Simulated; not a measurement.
# Which axis? Three views of CsSnBr₃

CsSnBr₃, trigonal, space group R3̄c (No. 167), with a = 8.356 Å and c = 20.134 Å. Cell and atoms were relaxed with PBE.

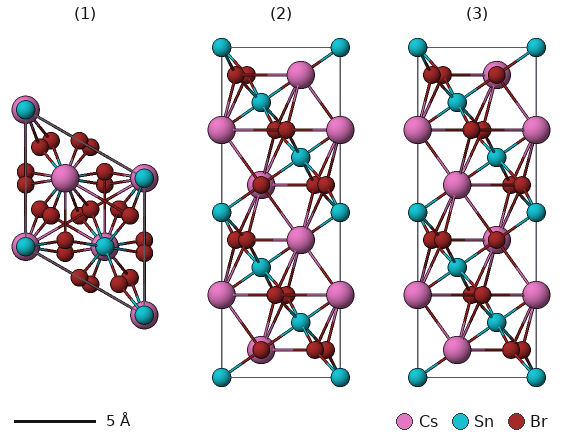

**Which panel looks down c?** Panel (1). Down c the outline of a hexagonal cell is a rhombus with angles of 60° and 120°, 8.36 Å on a side. The other two show rectangles of 7.24 by 20.13 Å, since a and b make an angle of 120° and so one of them is seen foreshortened.

Atoms that lie behind one another merge in such a view: the 50 balls drawn show at 30 places down a, 30 places down b and 28 places down c.

The structure was constructed for the calculation and doesn't come from an experiment.

Run time: 41 s on 8 threads of Arm Neoverse V1, shared host (cell relaxation, PBE, CsSnBr3, 10 atoms, k-mesh 9×9×9, cutoff 420 eV).
